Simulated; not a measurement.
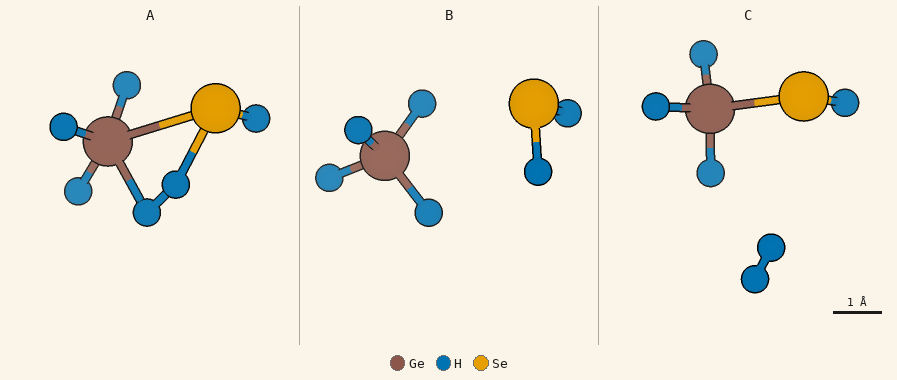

Three geometries of GeH₆Se: a saddle point and the two minima that it joins, in shuffled order. Style: ball-and-stick. Shown from a free direction. Sticks join atoms that are closer than about 1.2 times the sum of their covalent radii (a little more with hydrogen).

Stationary points at PBE0-D4/def2-TZVP, single-point energies with CCSD(T)/CBS, BLYP-D4, B97M-V, SPW92 (LDA), wB97M-V, PBE0-D4 (def2-TZVPP where no basis is named). The energies are electronic, without zero-point or thermal terms, and both ends are the minima reached downhill from the saddle, with any fragments still in contact. CCSD(T)/CBS stands for a frozen-core estimate: MP2 correlation extrapolated from def2-TZVPP and def2-QZVPP, CCSD(T) minus MP2 from the smaller set.

Identify the saddle point and describe the reaction.

Answer. Frame A is the saddle point. Counted by bonded pieces, B holds GeH₄ + H₂Se and C holds GeH₄Se + H₂. From B over the saddle to C, bonds form: Ge–Se (4.00 → 2.83 → 2.36 Å), H–H (3.35 → 0.95 → 0.75 Å). Bonds break: Ge–H (1.53 → 1.83 → 4.00 Å), H–Se (1.47 → 1.86 → 3.26 Å). The saddle has one imaginary mode, 1350i cm⁻¹. With CCSD(T)/CBS the barrier is 2.34 eV from B and 2.69 eV from C, and C lies 0.35 eV below B.

| level | barrier from B (eV) | barrier from C (eV) | C less B (eV) |
| --- | --- | --- | --- |
| CCSD(T)/CBS | 2.34 | 2.69 | −0.35 |
| BLYP-D4 | 2.01 | 2.36 | −0.35 |
| B97M-V | 2.25 | 2.46 | −0.22 |
| SPW92 (LDA) | 1.66 | 1.94 | −0.27 |
| wB97M-V | 2.34 | 2.66 | −0.31 |
| PBE0-D4 | 2.07 | 2.42 | −0.35 |

Against CCSD(T)/CBS, wB97M-V comes closest on the barrier from B (+0.00 eV) and SPW92 (LDA) misses most (−0.68 eV).

Limits of the set-up: the start holds two separate molecules, 3.3 Å apart at their closest, whose relative position is a soft coordinate.

Cost: 18 of the runs behind this (inputs of 8 atoms) needed 0.65 to 61 s of wall time each (median 3.3 s), on 4 threads of Arm Neoverse V1. For example: BLYP-D4/def2-TZVPP (3 runs), 1 to 1.2 s each; PBE0-D4/def2-TZVPP (3 runs), 1.7 to 1.9 s each; wB97M-V/def2-TZVPP (3 runs), 4.8 to 6 s each; B97M-V/def2-TZVPP (3 runs), 4.7 to 5.5 s each; PBE0-D4/def2-TZVP vibrational analysis (3 runs), 52 to 61 s each. The times give a sense of scale, and aren't a controlled comparison. The hosts were shared, so the times are rough. The program was a development build.
